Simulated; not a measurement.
Si$_{17}$ScN$_{24}$: several calculations on one system

### Relaxation

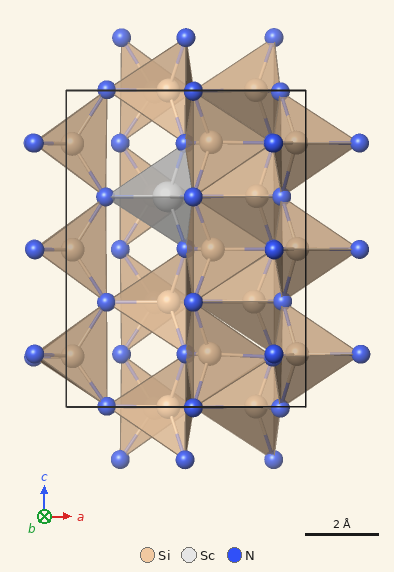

A defect cell of composition Si₁₇ScN₂₄ (cell charge −1), before the relaxation. A polyhedral model of the cell of the calculation (origin shifted), seen along the b axis.

These are results of DFT, PBEsol, PAW, plane waves, not measurements.

Input file:
```yaml
crystal:
  lattice:
    - [7.624715, 0.000000, 0.000000]
    - [-3.812357, 6.603197, 0.000000]
    - [0.000000, 0.000000, 8.731299]
  atoms:
    - { symbol: Si, position: [0.174551, 0.769544, 0.081327] }
    - { symbol: Si, position: [0.168771, 0.767810, 0.419316] }
    - { symbol: Si, position: [0.172007, 0.768960, 0.747597] }
    - { symbol: Si, position: [0.230399, 0.408019, 0.082349] }
    - { symbol: Si, position: [0.228537, 0.402954, 0.750691] }
    - { symbol: Si, position: [0.586288, 0.819328, 0.083496] }
    - { symbol: Si, position: [0.598663, 0.826783, 0.416919] }
    - { symbol: Si, position: [0.594702, 0.825249, 0.751909] }
    - { symbol: Si, position: [0.828378, 0.231655, 0.247683] }
    - { symbol: Si, position: [0.827168, 0.235863, 0.582214] }
    - { symbol: Si, position: [0.828347, 0.234797, 0.910963] }
    - { symbol: Si, position: [0.767440, 0.598638, 0.250321] }
    - { symbol: Si, position: [0.763179, 0.589227, 0.586017] }
    - { symbol: Si, position: [0.766737, 0.597241, 0.918065] }
    - { symbol: Si, position: [0.414588, 0.180283, 0.248307] }
    - { symbol: Si, position: [0.406671, 0.179316, 0.587292] }
    - { symbol: Si, position: [0.401441, 0.172959, 0.918475] }
    - { symbol: Sc, position: [0.227452, 0.401349, 0.414869] }
    - { symbol: N, position: [0.333939, 0.672845, 0.084282] }
    - { symbol: N, position: [0.329514, 0.663877, 0.415698] }
    - { symbol: N, position: [0.333932, 0.665158, 0.749664] }
    - { symbol: N, position: [0.668442, 0.332157, 0.249856] }
    - { symbol: N, position: [0.663294, 0.331444, 0.585088] }
    - { symbol: N, position: [0.665475, 0.333097, 0.908311] }
    - { symbol: N, position: [0.332882, 0.034068, 0.081516] }
    - { symbol: N, position: [0.332344, 0.032954, 0.414308] }
    - { symbol: N, position: [0.332509, 0.030706, 0.748019] }
    - { symbol: N, position: [0.970057, 0.299205, 0.081712] }
    - { symbol: N, position: [0.966289, 0.294499, 0.414437] }
    - { symbol: N, position: [0.972005, 0.299885, 0.753057] }
    - { symbol: N, position: [0.706332, 0.672304, 0.084357] }
    - { symbol: N, position: [0.702501, 0.672942, 0.415554] }
    - { symbol: N, position: [0.696504, 0.666665, 0.747009] }
    - { symbol: N, position: [0.671054, 0.966698, 0.246970] }
    - { symbol: N, position: [0.668639, 0.972604, 0.584242] }
    - { symbol: N, position: [0.670122, 0.965775, 0.918075] }
    - { symbol: N, position: [0.027695, 0.699464, 0.248509] }
    - { symbol: N, position: [0.027501, 0.699237, 0.584671] }
    - { symbol: N, position: [0.033085, 0.701924, 0.917422] }
    - { symbol: N, position: [0.302322, 0.334432, 0.250789] }
    - { symbol: N, position: [0.298357, 0.332056, 0.583780] }
    - { symbol: N, position: [0.302043, 0.332861, 0.917831] }
  symmetry: { detect: false }
kpoints:
  mp_grid: { grid: [1, 1, 1], shift: [0.25, 0.25, 0.25] }
hamiltonian:
  xc: pbesol
total_charge: -1
scf:
  occupations: { method: fermi_dirac, width: 0.01 }
relax:
  f_tol: 0.03
  max_steps: 80
  escape_saddle: false
  adjacent_minimum: "off"
output:
  forces: true
  eigenvalues: true
  populations: true
  charged_corrections: { epsilon: 8 }
```

Q: Where does the relaxation end?

A: After 4 accepted moves (6 points after the start) the energy has fallen by 4.921 eV per cell of the calculation. The largest force component goes from 9.7 to 0.019 eV/Å. The line search rejected the trial steps at points 3, 5 of the run. The largest move is that of N40, 0.30 Å roughly along [1 −1 −3]. By element the largest moves are N 0.30 Å, Sc 0.19 Å, Si 0.10 Å. The cell stays as it was. Some distances before and after: Sc18–N32 3.148 → 2.842 Å, Sc18–N29 1.734 → 1.991 Å, Sc18–N40 1.712 → 1.962 Å, Sc18–N20 1.748 → 1.979 Å. Bond angles that change, for instance: Si5–N41–Si16 121.3° → 135.6°, Si4–N40–Si15 122.3° → 135.7°, Si7–N20–Sc18 119.6° → 108.1°.

History of the run:

```
step  E − E(0), meV/atom  largest force component, eV/Å      note
   0                0.00                         9.7120          
   1              -88.63                         4.1670          
   2             -115.85                         0.4329          
   3             -111.11                         1.1230  rejected
   4             -117.15                         0.0798          
   5             -117.15                         0.0666  rejected
   6             -117.18                         0.0190
```

After the run, drawn alike:

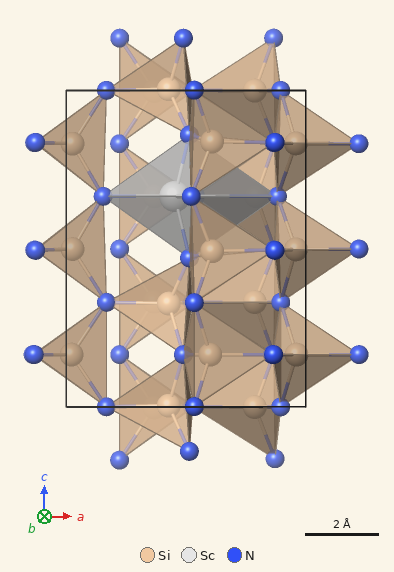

Limits of the set-up: the periodic images lie only 7.6 Å apart, so the values are limited by the cell's size; the cell is charged, on a uniform background, and energies carry no finite-size correction.

### Relaxation

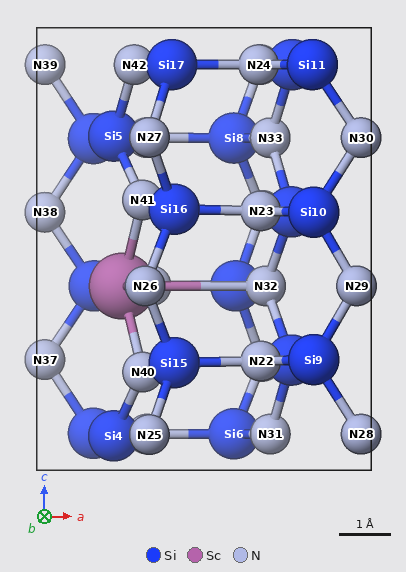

A defect cell of composition Si₁₇ScN₂₄ (cell charge −1), before the relaxation. Style: ball-and-stick. Shown: the cell of the calculation, along the b axis.

Computed with DFT, HSE06, PAW, plane waves.

The input:
```yaml
crystal:
  lattice:
    - [7.624715, 0.000000, 0.000000]
    - [-3.812357, 6.603197, 0.000000]
    - [0.000000, 0.000000, 8.731299]
  atoms:
    - { symbol: Si, position: [0.169937, 0.761178, 0.083340] }
    - { symbol: Si, position: [0.172226, 0.782375, 0.416352] }
    - { symbol: Si, position: [0.170011, 0.761360, 0.749195] }
    - { symbol: Si, position: [0.230290, 0.401137, 0.077511] }
    - { symbol: Si, position: [0.230225, 0.401236, 0.754854] }
    - { symbol: Si, position: [0.589582, 0.824898, 0.082230] }
    - { symbol: Si, position: [0.595384, 0.837426, 0.416378] }
    - { symbol: Si, position: [0.589593, 0.824981, 0.750449] }
    - { symbol: Si, position: [0.828127, 0.234205, 0.249792] }
    - { symbol: Si, position: [0.828094, 0.234289, 0.582778] }
    - { symbol: Si, position: [0.824035, 0.233339, 0.916271] }
    - { symbol: Si, position: [0.761701, 0.591955, 0.248786] }
    - { symbol: Si, position: [0.761672, 0.592019, 0.583653] }
    - { symbol: Si, position: [0.764225, 0.592518, 0.916219] }
    - { symbol: Si, position: [0.411357, 0.172740, 0.242810] }
    - { symbol: Si, position: [0.411187, 0.172942, 0.589490] }
    - { symbol: Si, position: [0.403580, 0.168295, 0.916209] }
    - { symbol: Sc, position: [0.255740, 0.413920, 0.415976] }
    - { symbol: N, position: [0.329470, 0.661060, 0.081560] }
    - { symbol: N, position: [0.342178, 0.705631, 0.416777] }
    - { symbol: N, position: [0.329488, 0.661193, 0.751418] }
    - { symbol: N, position: [0.669889, 0.334669, 0.246594] }
    - { symbol: N, position: [0.669761, 0.334718, 0.585878] }
    - { symbol: N, position: [0.663255, 0.332582, 0.916268] }
    - { symbol: N, position: [0.337077, 0.020048, 0.080364] }
    - { symbol: N, position: [0.324142, 0.045879, 0.416143] }
    - { symbol: N, position: [0.337201, 0.020281, 0.751959] }
    - { symbol: N, position: [0.969716, 0.303513, 0.081348] }
    - { symbol: N, position: [0.955965, 0.292139, 0.416332] }
    - { symbol: N, position: [0.969643, 0.303757, 0.751256] }
    - { symbol: N, position: [0.698276, 0.671496, 0.081499] }
    - { symbol: N, position: [0.684354, 0.662785, 0.416237] }
    - { symbol: N, position: [0.698099, 0.671413, 0.751034] }
    - { symbol: N, position: [0.674072, 0.972217, 0.245606] }
    - { symbol: N, position: [0.674268, 0.972308, 0.587050] }
    - { symbol: N, position: [0.668384, 0.969877, 0.916341] }
    - { symbol: N, position: [0.024854, 0.706354, 0.249834] }
    - { symbol: N, position: [0.024808, 0.706543, 0.582706] }
    - { symbol: N, position: [0.025583, 0.696817, 0.916230] }
    - { symbol: N, position: [0.316862, 0.326495, 0.221705] }
    - { symbol: N, position: [0.316367, 0.326499, 0.610389] }
    - { symbol: N, position: [0.291478, 0.317746, 0.916146] }
  symmetry: { detect: false }
kpoints:
  mp_grid: { grid: [1, 1, 1], shift: [0.25, 0.25, 0.25] }
hamiltonian:
  xc: hse06
total_charge: -1
scf:
  occupations: { method: fermi_dirac, width: 0.01 }
relax:
  f_tol: 0.03
  max_steps: 80
  escape_saddle: false
  adjacent_minimum: "off"
output:
  forces: true
  eigenvalues: true
  populations: true
  charged_corrections: { epsilon: 8 }
  eigenstates: { kpoints: [[0.25, 0.25, 0.25]], e_range: [-6.0, 6.0], localisation: true }
```

### Where does the relaxation end?

After 3 geometry steps the energy has fallen by 19.3 meV per cell of the calculation. Largest force component: 0.28 eV/Å at the start, 0.023 eV/Å at the end. The largest moves, 0.031 Å, are those of Sc18 and N29. Sc18 goes along −a. Largest moves by element: Sc 0.031 Å, N 0.031 Å, Si 0.020 Å. The cell doesn't change. Near-neighbour distances that change, for instance: Sc18–N32 2.842 → 2.889 Å, Sc18–N26 3.100 → 3.111 Å, Si16–N41 1.665 → 1.659 Å, Si2–N26 1.747 → 1.741 Å. Cost: 100 s on 7 threads of Arm Neoverse-V2, peak memory 1.7 GiB.

Limits of the set-up: the periodic images lie only 7.6 Å apart, so the values are limited by the cell's size; the cell is charged, on a uniform background, and energies carry no finite-size correction.

### Defect

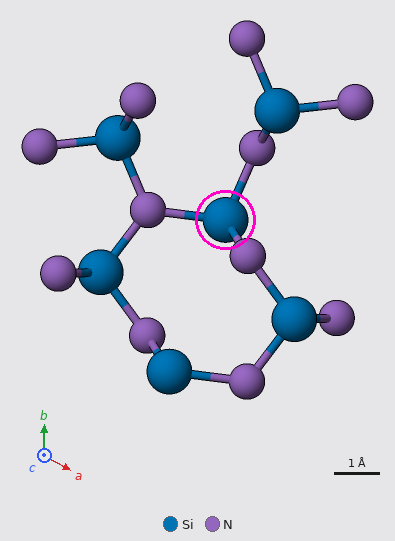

Perfect Si$_{3}$N$_{4}$. The picture is a ball-and-stick view of the atoms within 4.6 Å of one point, in a slice 4.2 Å thick across the line of sight, seen along the c axis.

These are results of an electronic-structure code, DFT, PBEsol, PAW, plane waves, not measurements. Settings: plane-wave cutoff 420 eV; k-point mesh 1 × 1 × 1; mesh shifted by (0.25, 0.25, 0.25); no spin polarisation. Fermi-Dirac smearing of 0.01 eV. A uniform background neutralises the charged cell. The axes drawn are those of the host's conventional cell.

A silicon atom is replaced by scandium at the ringed place, in charge state −1. The supercell has 42 sites, and the atoms are relaxed at the host's cell.

Q: How do the neighbours respond?

A: In the host the Si atom has 4 N at 1.73 to 1.75 Å; the Sc atom ends with 4 N at 1.96 to 1.99 Å. Of the host's atoms, a nitrogen atom moves furthest from its site, by 0.29 Å. The Sc atom itself moves 0.17 Å from where it was put.

The relaxed defect, seen from the same direction:

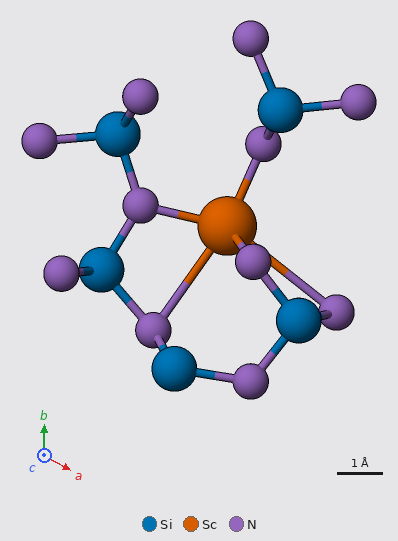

Limits of the set-up: the periodic images lie only 7.6 Å apart, so the values are limited by the cell's size; the cell is charged, on a uniform background, and energies carry no finite-size correction.
